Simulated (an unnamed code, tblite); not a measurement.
Ligand exchange: C3H6O + BH(CH3)(OH) → C2H4O2 + BH(CH3)2

Species: C3H6O (acetone) `CC(C)=O`, singlet; BH(CH3)(OH), singlet; C2H4O2 (acetic acid) `CC(=O)O`, singlet; BH(CH3)2, singlet. The partners trade CH3 for OH: C–CH3 and B–OH bonds give way to C–OH and B–CH3.

Shapes, held fixed at every level: PBE0-D4/def2-TZVP. Flexible molecules stand in one conformer, not always the lowest. Programs: unnamed code, tblite 0.8.0. The zero-point and thermal change to 298 K, harmonic and unscaled (PBE0-D4/def2-TZVP), is -3.2 kJ/mol.

```
                level                   kind  ΔH(298 K) (kJ/mol)  less CCSD(T)/CBS estimate
             GFN2-xTB         semi-empirical               +80.1                      -13.0
 r2SCAN-D4/def2-TZVPP               meta-GGA               +80.7                      -12.4
  B3LYP-D4/def2-TZVPP          global hybrid               +88.1                       -5.0
r2SCAN0-D4/def2-TZVPP          global hybrid               +82.3                      -10.8
         MP2/def2-SVP    perturbation theory               +96.7                       +3.6
   CCSD(T)/def2-TZVPP  coupled cluster or CI               +92.1                       -1.0
      CCSD/def2-TZVPP  coupled cluster or CI               +92.4                       -0.7
 CCSD(T)/CBS estimate  coupled cluster or CI               +93.1                        0.0
```

The highest level, CCSD(T)/CBS estimate, gives ΔH(298 K) = +93.1 kJ/mol; the levels span +80.1 to +96.7. The column of differences is taken from that level and isn't an error. No measured value is set beside it here. The CBS estimate extrapolates MP2 from def2-TZVPP and def2-QZVPP and adds CCSD(T) − MP2 in the triple-zeta set, cores frozen.

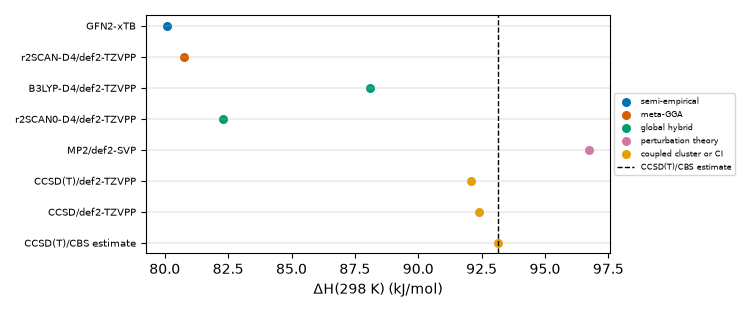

The values of the table, level by level.

Run times on Intel Xeon Platinum 8259CL (Skylake/Cascade Lake) or Intel Xeon at 2.7 GHz (where recorded): PBE0-D4/def2-TZVP vibrational analysis in the unnamed code (4 runs, 8 to 10 atoms), 39 s to 2.3 min each on 2 threads. Each time covers all that its run computed. Some hosts were shared with other jobs. The unnamed code was a development build.
